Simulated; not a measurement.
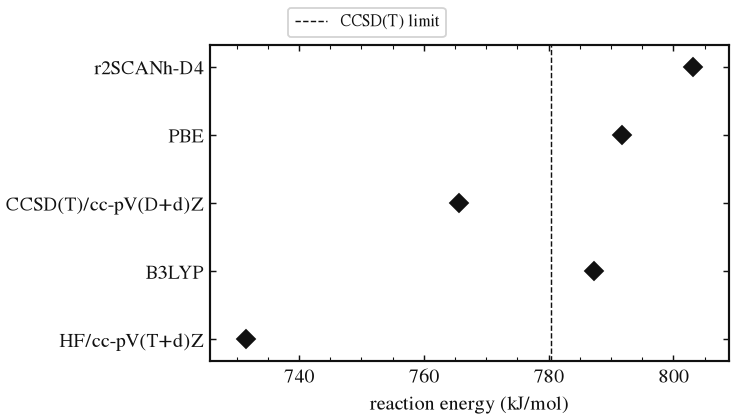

Electronic reaction energy of SiH₃ ([SiH3]) [doublet] → SiH₃⁺ ([SiH3+]) (SMILES in brackets) at several levels (functionals in def2-TZVPP unless a basis is named), isolated molecules at PBE0-D4 triple-zeta geometries, minima by their frequencies, no zero-point or thermal terms. The line is frozen-core CCSD(T) at the basis limit (scheme: direct). No dispersion term is added to PBE and B3LYP. The distance of CCSD(T)/cc-pV(D+d)Z to the limit includes basis error. The limit lies 4.8 kJ/mol from CCSD(T)/def2-TZVPP, so the line itself is uncertain by a part of that.

What do zero-point energy and temperature add?

Answer. Zero-point change 2.3 kJ/mol; at 298.15 K and 1 bar the CCSD(T) limit plus thermal terms gives an enthalpy of reaction of 782.7 and a free energy of 786.3 kJ/mol (harmonic PBE0-D4 modes, ideal gas).

What range do the values span, the line included?

Answer. From 731.4 kJ/mol (HF/cc-pV(T+d)Z) to 803.1 kJ/mol (r2SCANh-D4).
